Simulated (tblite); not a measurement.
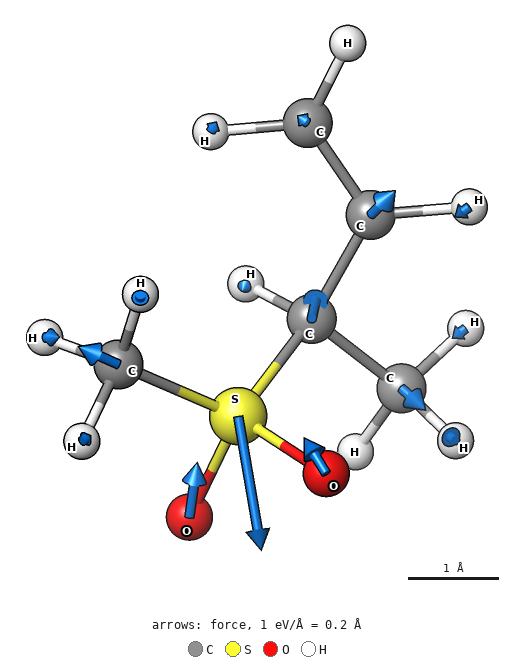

Starting geometry of C5H10O2S with the computed forces as blue arrows. Style: ball-and-stick. Shown from a free direction.

Theory: GFN2-xTB geometry optimisation, gas phase (tblite). 

### What follows when this structure is relaxed?

It isn't relaxed: the largest force vector, on the S atom, is 7.70 eV/Å. The final displacements have little in common with the starting forces (cosine between the two patterns 0.17). After 104 geometry steps the energy has fallen by 1.241 eV. The largest move after the best rigid fit is that of an H atom, 1.00 Å. Largest moves by element: H 1.00 Å, C 0.34 Å, S 0.24 Å, O 0.14 Å. Among the contacts that change: C–S 1.726 → 1.846 Å, O–S 1.522 → 1.438 Å, C–S 1.740 → 1.821 Å, C–H 1.146 → 1.088 Å. Among the angles between lasting bonds that change: C–S–C 119.4° → 104.9°, C–C–S 119.5° → 107.1°, O–S–O 105.4° → 117.6°. Among other motions, groups turn about C–C by about 35°.

The GFN2-xTB geometry optimisation behind this (18 atoms in its input) took 1.6 s on one thread of AMD EPYC, with a peak memory of 0.18 GiB. The host was shared with other jobs.
